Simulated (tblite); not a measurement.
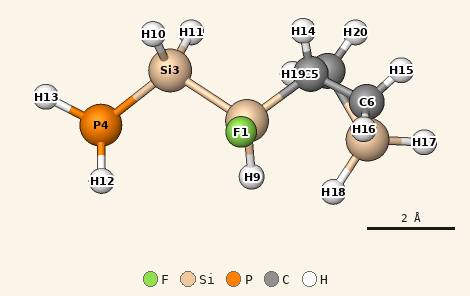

*The input geometry (ball-and-stick view, seen on its broad side; atoms are numbered from 1 in the order of the input).*

## Run report: C3H12FPSi3, geometry relaxation (part 1 of 3)

System: C3H12FPSi3.
Method: GFN2-xTB geometry optimisation, gas phase (tblite 0.8.0).

It belongs to a series of runs on one base structure; here: constitutional isomer.

Output
```
step      E/eV     max force
  0    -678.87023    2.772
  1    -679.18521    1.339
  2    -679.40117    1.165
  3    -679.63612    1.823
  4    -679.84786    0.985
  5    -679.89828    0.445
  6    -679.93146    0.367
  7    -679.95152    0.454
  8    -679.97550    0.406
  9    -679.99956    0.366
 10    -680.02364    0.425
 11    -680.04775    0.438
 12    -680.07060    0.424
 13    -680.08488    0.232
 14    -680.09420    0.212
 15    -680.10159    0.221
 16    -680.10920    0.320
 17    -680.11864    0.328
 18    -680.12855    0.244
 19    -680.13767    0.251
 20    -680.14580    0.231
 21    -680.15346    0.264
 22    -680.16096    0.275
 23    -680.16762    0.198
 24    -680.17280    0.172
 25    -680.17768    0.170
 26    -680.18405    0.243
 27    -680.19212    0.306
 28    -680.19966    0.239
 29    -680.20419    0.131
 30    -680.20734    0.120
 31    -680.21121    0.189
 32    -680.21579    0.258
 33    -680.22043    0.225
 34    -680.22413    0.114
 35    -680.22701    0.095
 36    -680.22966    0.139
 37    -680.23229    0.142
 38    -680.23436    0.108
 39    -680.23581    0.080
 40    -680.23723    0.077
 41    -680.23884    0.097
 42    -680.24034    0.094
 43    -680.24136    0.065
 44    -680.24194    0.070
 45    -680.24254    0.067
 46    -680.24334    0.066
 47    -680.24421    0.055
 48    -680.24479    0.059
 49    -680.24537    0.064
 50    -680.24591    0.055
 51    -680.24652    0.083
 52    -680.24713    0.091
 53    -680.24770    0.063
 54    -680.24818    0.052
 55    -680.24861    0.045
 56    -680.24901    0.066
 57    -680.24936    0.061
 58    -680.24965    0.047
 59    -680.24991    0.043
 60    -680.25017    0.042
 61    -680.25046    0.055
 62    -680.25075    0.047
 63    -680.25103    0.035
 64    -680.25129    0.035
 65    -680.25156    0.039
 66    -680.25164    0.061
 67    -680.25203    0.034
 68    -680.25225    0.027
 69    -680.25253    0.031
 70    -680.25273    0.037
 71    -680.25303    0.047
 72    -680.25343    0.055
 73    -680.25410    0.055
 74    -680.25478    0.079
 75    -680.25566    0.087
 76    -680.25673    0.085
 77    -680.25801    0.085
 78    -680.25859    0.131
 79    -680.26047    0.098
 80    -680.26186    0.067
 81    -680.26348    0.056
 82    -680.26452    0.059
 83    -680.26543    0.066
 84    -680.26646    0.076
 85    -680.26737    0.081
 86    -680.26865    0.071
 87    -680.26951    0.066
 88    -680.27043    0.066
 89    -680.27092    0.057
 90    -680.27202    0.058
 91    -680.27300    0.056
 92    -680.27368    0.071
 93    -680.27396    0.033
 94    -680.27414    0.028
 95    -680.27425    0.033
 96    -680.27438    0.029
 97    -680.27449    0.024
 98    -680.27463    0.026
 99    -680.27474    0.020
100    -680.27481    0.014
101    -680.27487    0.018
102    -680.27492    0.018
103    -680.27502    0.026
104    -680.27518    0.037
105    -680.27540    0.044
106    -680.27566    0.042
107    -680.27588    0.031
108    -680.27600    0.021
109    -680.27608    0.017
110    -680.27616    0.017
111    -680.27625    0.026
112    -680.27635    0.024
113    -680.27644    0.018
114    -680.27650    0.018
115    -680.27657    0.020
116    -680.27663    0.018
117    -680.27670    0.018
118    -680.27677    0.023
119    -680.27683    0.023
120    -680.27688    0.019
121    -680.27693    0.023
122    -680.27699    0.021
123    -680.27705    0.017
124    -680.27714    0.020
125    -680.27725    0.027
126    -680.27741    0.028
127    -680.27756    0.024
128    -680.27767    0.026
129    -680.27774    0.027
130    -680.27782    0.023
131    -680.27796    0.029
132    -680.27818    0.033
133    -680.27849    0.040
134    -680.27884    0.037
135    -680.27915    0.032
136    -680.27946    0.037
137    -680.27982    0.034
138    -680.28019    0.036
139    -680.28056    0.045
140    -680.28098    0.054
141    -680.28115    0.124
142    -680.28195    0.057
143    -680.28238    0.033
144    -680.28291    0.047
145    -680.28318    0.048
146    -680.28409    0.066
147    -680.28473    0.053
148    -680.28498    0.112
149    -680.28560    0.046
150    -680.28585    0.033
151    -680.28651    0.053
152    -680.28681    0.056
153    -680.28776    0.060
154    -680.28826    0.053
155    -680.28876    0.043
156    -680.28914    0.070
157    -680.28955    0.092
158    -680.29002    0.062
159    -680.29050    0.045
160    -680.29085    0.065
161    -680.29127    0.055
162    -680.29171    0.065
163    -680.29225    0.058
164    -680.29272    0.046
165    -680.29343    0.045
166    -680.29399    0.053
167    -680.29470    0.060
168    -680.29543    0.059
169    -680.29628    0.111
170    -680.29691    0.108
171    -680.29847    0.085
172    -680.30049    0.099
173    -680.30338    0.104
174    -680.30458    0.110
175    -680.30595    0.094
176    -680.30735    0.108
177    -680.30837    0.092
178    -680.30965    0.072
179    -680.31159    0.091
180    -680.31237    0.099
181    -680.31322    0.072
182    -680.31381    0.054
183    -680.31415    0.054
184    -680.31442    0.034
185    -680.31481    0.036
186    -680.31502    0.036
187    -680.31524    0.036
188    -680.31535    0.038
189    -680.31548    0.034
190    -680.31568    0.029
191    -680.31591    0.036
192    -680.31614    0.030
193    -680.31635    0.034
194    -680.31653    0.025
195    -680.31674    0.029
196    -680.31702    0.034
197    -680.31740    0.043
198    -680.31793    0.056
199    -680.31855    0.062
200    -680.31913    0.071
201    -680.31952    0.053
202    -680.31980    0.034
203    -680.32002    0.025
204    -680.32022    0.047
205    -680.32045    0.047
206    -680.32064    0.028
207    -680.32082    0.025
208    -680.32100    0.026
209    -680.32123    0.037
210    -680.32147    0.033
211    -680.32167    0.026
212    -680.32180    0.019
213    -680.32188    0.017
214    -680.32193    0.015
215    -680.32199    0.014
216    -680.32203    0.014
217    -680.32207    0.016
218    -680.32212    0.016
219    -680.32217    0.016
220    -680.32223    0.014
221    -680.32226    0.018
222    -680.32230    0.019
223    -680.32233    0.019
224    -680.32238    0.016
225    -680.32242    0.017
226    -680.32246    0.018
227    -680.32251    0.017
228    -680.32255    0.013
229    -680.32258    0.008
```

Trajectory as extended XYZ (Å, eV, eV/Å), 24 of the 230 frames kept, from step=0 to step=229
```
20
Properties=species:S:1:pos:R:3:forces:R:3 step=0 energy=-678.87023
F     0.8379    0.9958    2.3469   -0.4030  -0.2270  -1.4790
Si    0.5397    0.5402    0.7370    0.5410   0.8470   1.5270
Si    2.2651   -0.7066    0.0462    0.5470  -0.5960   0.2490
P     3.7759    0.4588   -1.0452    0.3330   0.1540  -1.4750
C    -0.9504   -0.5749    0.7507   -0.0110  -0.7740   0.2240
C    -2.2130    0.1206    1.1783   -0.2960   1.2530   2.4550
Si   -2.4054    0.7908   -0.5419   -1.7080   0.6000  -0.7600
C    -1.4831   -0.8187   -0.6361    0.6010  -1.0490  -1.8610
H     0.3533    1.7481   -0.0584    0.0660   0.2260   0.3540
H     2.7827   -1.4120    1.2218    0.1630  -0.2080  -0.0490
H     1.6778   -1.7162   -0.8753    0.4560   0.1370   0.0500
H     3.8062    1.8210   -0.5785    0.4950  -1.2590   0.3550
H     5.0737   -0.1754   -0.9124   -0.9710   0.9680   0.6000
H    -0.7223   -1.5209    1.2505    0.0020   0.0280   0.3390
H    -2.9910   -0.5974    1.4571    0.1030   0.2700   0.1270
H    -2.0568    0.8588    1.9923   -0.3400  -0.5490  -0.0640
H    -3.7782    0.7793   -1.0422    0.0000   0.1710  -0.1230
H    -1.6357    1.9848   -0.8579   -0.2140   0.0570  -0.1390
H    -0.7483   -0.8391   -1.4453    0.0450  -0.7010   0.0330
H    -2.1332   -1.7264   -0.6293    0.5890   0.6500  -0.3620
20
Properties=species:S:1:pos:R:3:forces:R:3 step=10 energy=-680.02364
F     0.7841    1.0441    2.2919    0.0510   0.0120   0.2360
Si    0.5917    0.5405    0.7684   -0.1600  -0.0710  -0.1380
Si    2.3681   -0.7169    0.0410   -0.2120  -0.0950   0.0370
P     3.7471    0.4316   -1.2763    0.1030   0.1150  -0.0950
C    -0.9678   -0.5503    0.7409   -0.0520  -0.1370  -0.0230
C    -2.2267    0.1809    1.2307   -0.0380   0.0510   0.0070
Si   -2.5382    0.7534   -0.5604   -0.0200   0.1060   0.0690
C    -1.4552   -0.8069   -0.6945   -0.0230   0.1250  -0.1680
H     0.3842    1.8186    0.0958    0.0240   0.0800   0.0210
H     2.9409   -1.4684    1.1594    0.2660  -0.0280   0.0230
H     1.8498   -1.7380   -0.8758    0.0560  -0.1390  -0.0670
H     3.8563    1.5515   -0.4795   -0.1000   0.1190   0.0630
H     4.9310   -0.0513   -0.7764    0.1270  -0.1930   0.0170
H    -0.7804   -1.4767    1.2827    0.0850  -0.1840   0.1630
H    -2.9837   -0.5299    1.5574   -0.0460  -0.1140   0.0020
H    -2.0649    0.8523    2.0573    0.0410   0.4000   0.1380
H    -3.8782    0.8178   -1.1006   -0.2810  -0.0910  -0.0810
H    -1.8074    1.9666   -0.9086   -0.0390   0.0990  -0.0730
H    -0.6803   -0.9097   -1.4397    0.1990   0.0820  -0.2290
H    -2.0758   -1.6983   -0.7556    0.0200  -0.1360   0.0980
20
Properties=species:S:1:pos:R:3:forces:R:3 step=20 energy=-680.14580
F     0.7922    0.9703    2.3393    0.1050  -0.0550   0.1500
Si    0.6046    0.5147    0.7954   -0.1200  -0.1440  -0.0820
Si    2.3670   -0.7822    0.0175    0.0660   0.0910  -0.0090
P     3.7600    0.4300   -1.2580   -0.0480   0.0630  -0.0810
C    -0.9859   -0.5310    0.7447   -0.0680   0.0170  -0.0990
C    -2.2415    0.2338    1.2287    0.0210   0.0220   0.0130
Si   -2.6329    0.7376   -0.5716    0.0680   0.0110   0.0240
C    -1.4516   -0.7575   -0.7129    0.0150  -0.0750  -0.0620
H     0.4129    1.8364    0.1935    0.0410  -0.0350  -0.0320
H     3.1867   -1.4300    1.0512   -0.0560  -0.0440   0.0940
H     1.9659   -1.8700   -0.8906   -0.0460   0.0120   0.0550
H     3.8207    1.5185   -0.4065    0.0240  -0.0240   0.0180
H     4.9085   -0.1237   -0.7361    0.0480   0.0140   0.0020
H    -0.8232   -1.4757    1.2855   -0.0560   0.1400  -0.0520
H    -2.9793   -0.4557    1.6391   -0.0030  -0.0310  -0.0120
H    -2.0722    0.9930    1.9850    0.1070   0.0860   0.0210
H    -3.9940    0.7005   -1.0932   -0.0580  -0.0960   0.0190
H    -1.9862    1.9911   -0.9760   -0.0600  -0.0270  -0.0070
H    -0.6788   -0.7850   -1.4762    0.1690   0.1570   0.0060
H    -1.9780   -1.7046   -0.8006   -0.1490  -0.0820   0.0350
20
Properties=species:S:1:pos:R:3:forces:R:3 step=30 energy=-680.20734
F     0.8973    0.7506    2.3908   -0.0210   0.0230  -0.0090
Si    0.6315    0.4364    0.8195   -0.0610  -0.0100   0.0260
Si    2.4158   -0.7974    0.0254    0.0310  -0.0090  -0.0060
P     3.7617    0.4656   -1.2606   -0.0590  -0.0650   0.0680
C    -1.0213   -0.4965    0.7192    0.0060  -0.0210  -0.0100
C    -2.2415    0.3208    1.2052    0.0580  -0.0270   0.0650
Si   -2.7328    0.7121   -0.5980    0.0540  -0.0470   0.0740
C    -1.4607   -0.7053   -0.7475    0.0890  -0.0560  -0.0220
H     0.4832    1.7772    0.2487    0.0050   0.0400   0.0620
H     3.2606   -1.4094    1.0611   -0.0340  -0.0240   0.0850
H     1.9969   -1.9261   -0.8155    0.0080  -0.0100  -0.0660
H     3.8349    1.4967   -0.3391    0.0280   0.0090  -0.0240
H     4.9089   -0.1253   -0.7682    0.0440   0.0480  -0.0730
H    -0.9287   -1.4428    1.2653   -0.0050   0.0100  -0.0450
H    -2.9510   -0.3325    1.7121   -0.0430   0.0660   0.0330
H    -1.9966    1.1303    1.8878   -0.0350   0.0390   0.0020
H    -4.1085    0.4607   -1.0305    0.0490   0.0370   0.0110
H    -2.1969    1.9966   -1.0551   -0.1010  -0.0080  -0.0560
H    -0.6522   -0.6135   -1.4679    0.0330   0.0210  -0.1130
H    -1.9057   -1.6877   -0.8946   -0.0440  -0.0150  -0.0040
20
Properties=species:S:1:pos:R:3:forces:R:3 step=40 energy=-680.23723
F     0.9425    0.6008    2.4433   -0.0750   0.0030  -0.0190
Si    0.6541    0.3737    0.8584    0.0060   0.0340   0.0460
Si    2.4527   -0.8504    0.0617    0.0180   0.0530  -0.0240
P     3.7345    0.4647   -1.2386    0.0130  -0.0260   0.0440
C    -1.0375   -0.4823    0.6990    0.0360   0.0110   0.0000
C    -2.2260    0.3867    1.1896    0.0670  -0.0050   0.0050
Si   -2.8013    0.6753   -0.6089   -0.0350  -0.0250   0.0580
C    -1.4488   -0.6604   -0.7832    0.0300   0.0070   0.0060
H     0.5426    1.7589    0.3843    0.0050  -0.0310   0.0280
H     3.2879   -1.4235    1.1305   -0.0360  -0.0330  -0.0070
H     2.0675   -1.9747   -0.8061    0.0260   0.0120   0.0160
H     3.8598    1.4747   -0.2990   -0.0050  -0.0150  -0.0190
H     4.9431   -0.0971   -0.8657   -0.0660  -0.0010  -0.0300
H    -1.0054   -1.4434    1.2213   -0.0110   0.0040   0.0080
H    -2.9220   -0.1800    1.8077    0.0150  -0.0270  -0.0490
H    -1.9286    1.2522    1.7772    0.0160   0.0380  -0.0170
H    -4.1648    0.2867   -0.9588   -0.0620  -0.0210   0.0000
H    -2.4830    1.9853   -1.1741    0.0320   0.0160  -0.0090
H    -0.6451   -0.4759   -1.4925    0.0380   0.0080  -0.0500
H    -1.8275   -1.6605   -0.9878   -0.0130  -0.0020   0.0150
20
Properties=species:S:1:pos:R:3:forces:R:3 step=50 energy=-680.24591
F     0.8894    0.5558    2.4916   -0.0140  -0.0140  -0.0510
Si    0.6682    0.3642    0.8909   -0.0050   0.0250   0.0040
Si    2.4641   -0.8565    0.0784   -0.0330   0.0260   0.0180
P     3.7123    0.4683   -1.2358    0.0060   0.0010   0.0200
C    -1.0258   -0.4675    0.6813    0.0020   0.0010  -0.0090
C    -2.2022    0.4151    1.1735   -0.0030  -0.0150   0.0030
Si   -2.8311    0.6515   -0.6139   -0.0290   0.0100   0.0410
C    -1.4356   -0.6392   -0.8020   -0.0230   0.0030  -0.0080
H     0.5669    1.7603    0.4491    0.0300  -0.0160   0.0190
H     3.2757   -1.4547    1.1502    0.0270   0.0050   0.0060
H     2.1098   -1.9832   -0.7981   -0.0350   0.0120   0.0040
H     3.8728    1.4679   -0.2907    0.0170  -0.0240  -0.0120
H     4.9252   -0.1114   -0.9155   -0.0300   0.0060  -0.0050
H    -1.0232   -1.4312    1.1991    0.0210  -0.0030   0.0020
H    -2.8784   -0.1371    1.8238   -0.0140  -0.0080   0.0060
H    -1.8934    1.3008    1.7249    0.0030   0.0090  -0.0220
H    -4.1975    0.2161   -0.9118    0.0230  -0.0050   0.0070
H    -2.5669    1.9616   -1.2076    0.0130   0.0100  -0.0140
H    -0.6438   -0.4239   -1.5175    0.0200  -0.0020   0.0060
H    -1.7918   -1.6463   -1.0117    0.0260  -0.0200  -0.0160
20
Properties=species:S:1:pos:R:3:forces:R:3 step=60 energy=-680.25017
F     0.8538    0.4636    2.5252    0.0140   0.0110   0.0230
Si    0.6755    0.3488    0.9141    0.0290   0.0010   0.0160
Si    2.4725   -0.8661    0.1059   -0.0360   0.0210   0.0010
P     3.6823    0.4729   -1.2248    0.0120   0.0170  -0.0190
C    -1.0273   -0.4486    0.6607    0.0250   0.0070  -0.0080
C    -2.1912    0.4494    1.1560    0.0010  -0.0140  -0.0080
Si   -2.8748    0.6195   -0.6179   -0.0230   0.0050   0.0140
C    -1.4276   -0.6103   -0.8263   -0.0080   0.0090  -0.0060
H     0.6306    1.7641    0.5310   -0.0080  -0.0110   0.0030
H     3.3141   -1.4555    1.1587    0.0100   0.0000   0.0150
H     2.1107   -1.9900   -0.7696   -0.0250  -0.0120  -0.0010
H     3.9048    1.4456   -0.2664   -0.0010  -0.0070   0.0040
H     4.8931   -0.1347   -0.9662    0.0160  -0.0150  -0.0150
H    -1.0430   -1.4165    1.1710   -0.0100   0.0120   0.0000
H    -2.8383   -0.0664    1.8630   -0.0090   0.0030  -0.0030
H    -1.8604    1.3653    1.6424   -0.0130  -0.0130   0.0020
H    -4.2264    0.1066   -0.8505    0.0150   0.0060  -0.0130
H    -2.6867    1.9250   -1.2526   -0.0100  -0.0120   0.0000
H    -0.6437   -0.3317   -1.5290    0.0060  -0.0040   0.0020
H    -1.7231   -1.6302   -1.0664    0.0130  -0.0030  -0.0070
```

The GFN2-xTB geometry optimisation behind this (20 atoms in its input) took 2.4 s on one thread of Arm Neoverse V2, with a peak memory of 0.18 GiB. The host was shared with other jobs, which can slow a run.
